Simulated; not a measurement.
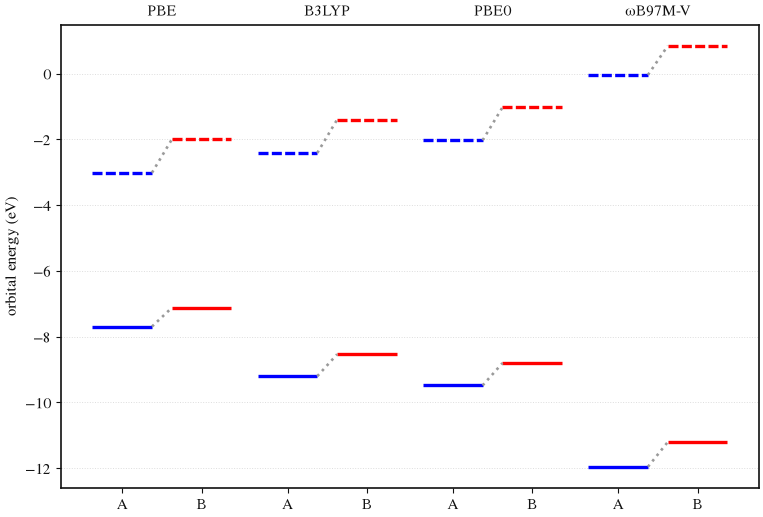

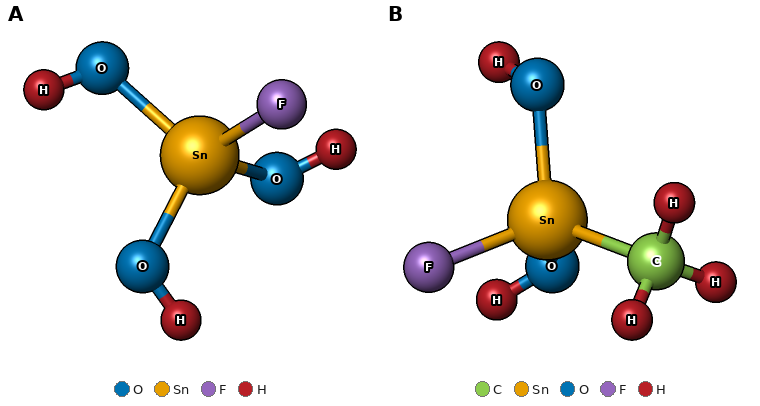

One change: A, SnH₃O₃F (SMILES [OH][Sn]([OH])([OH])[F]), becomes B, CH₅FO₂Sn (SMILES [CH3][Sn]([OH])([OH])[F]). OH on Sn is replaced by CH₃. HOMO (solid) and LUMO (dashed) computed in def2-TZVPP at PBE0-D4/def2-TZVP geometries, both minima by their frequencies, gas phase. Empty levels above zero depend strongly on the basis.

**What does the change do to HOMO and LUMO?**

PBE: the HOMO rises by 0.57 eV, the LUMO rises by 1.01 eV, and the separation goes from 4.68 to 5.12 eV. B3LYP: the HOMO rises by 0.67 eV, the LUMO rises by 1.01 eV, and the separation goes from 6.79 to 7.14 eV. PBE0: the HOMO rises by 0.68 eV, the LUMO rises by 1.00 eV, and the separation goes from 7.45 to 7.78 eV. ωB97M-V: the HOMO rises by 0.76 eV, the LUMO rises by 0.88 eV, and the separation goes from 11.92 to 12.05 eV.

**Do the functionals agree on the effect?**

They agree on the direction for both levels; the HOMO shift lies between 0.57 and 0.76 eV and the LUMO shift between 0.88 and 1.01 eV, while the separations themselves differ by up to 7.2 eV between functionals.

Note: core potentials past krypton; spin-orbit coupling is left out, and with Sn it can shift these values.
